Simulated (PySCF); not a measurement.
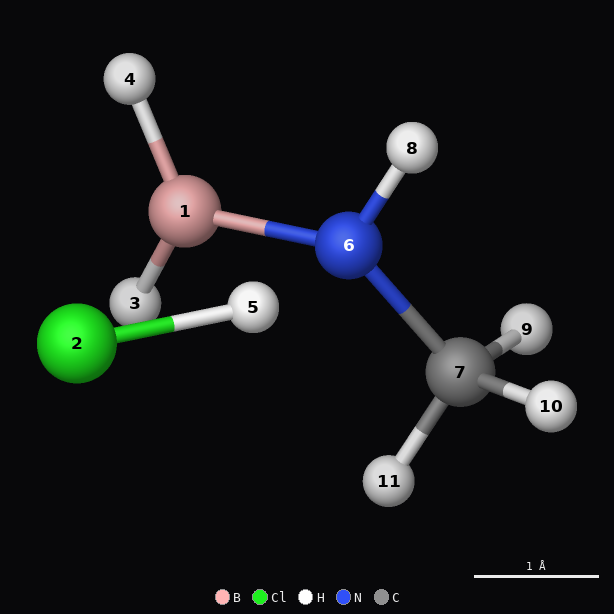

The picture comes from a calculation with PySCF.

Atoms carry their numbers in the input. Geometry: start.

What are the angles H3–B1–N6, H4–B1–N6, B1–N6–C7, B1–N6–H8, C7–N6–H8, N6–C7–H9, N6–C7–H10, N6–C7–H11?

```json
{"angle": "H3–B1–N6", "degrees": "117.9"}
{"angle": "H4–B1–N6", "degrees": "117.7"}
{"angle": "B1–N6–C7", "degrees": "122.8"}
{"angle": "B1–N6–H8", "degrees": "117.2"}
{"angle": "C7–N6–H8", "degrees": "111.3"}
{"angle": "N6–C7–H9", "degrees": "111.6"}
{"angle": "N6–C7–H10", "degrees": "110.4"}
{"angle": "N6–C7–H11", "degrees": "108.9"}
```

A run of the PBE0-D4/def2-SVP calculation behind this (11 atoms in its input) took 1.9 min (wall time) on 4 threads of Arm Neoverse V2. The host was shared, so the time is rough.
